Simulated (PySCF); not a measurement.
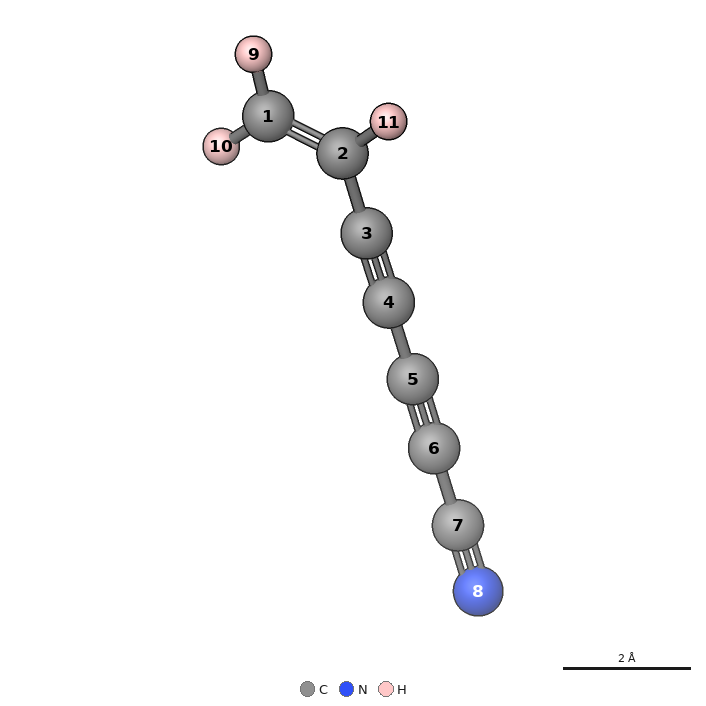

Orthographic view. Depth is shown by fading: the farther an atom, the more it takes the colour of the background. The computed structure is the end point of a PBE0-D3(BJ)/def2-SVP optimisation. No frequency run is at hand to confirm it as a minimum.

Write a MOL file (V2000) with the atoms in numerical order, bonds sorted by atom number with the orders drawn, and coordinates in the frame of the picture: x right, y up, z towards the viewer, origin at the mean position.

```
C7H3N
                    3D

 11 10  0  0  0  0  0  0  0  0999 V2000
   -1.5300    2.5800    0.6400 C   0  0  0  0  0  0  0  0  0  0  0  0
   -0.3500    1.9900    0.9100 C   0  0  0  0  0  0  0  0  0  0  0  0
    0.0300    0.7300    0.4100 C   0  0  0  0  0  0  0  0  0  0  0  0
    0.3800   -0.3700   -0.0100 C   0  0  0  0  0  0  0  0  0  0  0  0
    0.7600   -1.5800   -0.4800 C   0  0  0  0  0  0  0  0  0  0  0  0
    1.1000   -2.6800   -0.9100 C   0  0  0  0  0  0  0  0  0  0  0  0
    1.4800   -3.9000   -1.3900 C   0  0  0  0  0  0  0  0  0  0  0  0
    1.8000   -4.9400   -1.8000 N   0  0  0  0  0  0  0  0  0  0  0  0
   -1.7600    3.5700    1.0500 H   0  0  0  0  0  0  0  0  0  0  0  0
   -2.2800    2.1000    0.0000 H   0  0  0  0  0  0  0  0  0  0  0  0
    0.3800    2.5000    1.5600 H   0  0  0  0  0  0  0  0  0  0  0  0
  1  2  2  0
  1  9  1  0
  1 10  1  0
  2  3  1  0
  2 11  1  0
  3  4  3  0
  4  5  1  0
  5  6  3  0
  6  7  1  0
  7  8  3  0
M  END
```

The PBE0-D3(BJ)/def2-SVP geometry optimisation behind this (11 atoms in its input) needed 12 s (wall time) on one thread (processor not recorded).
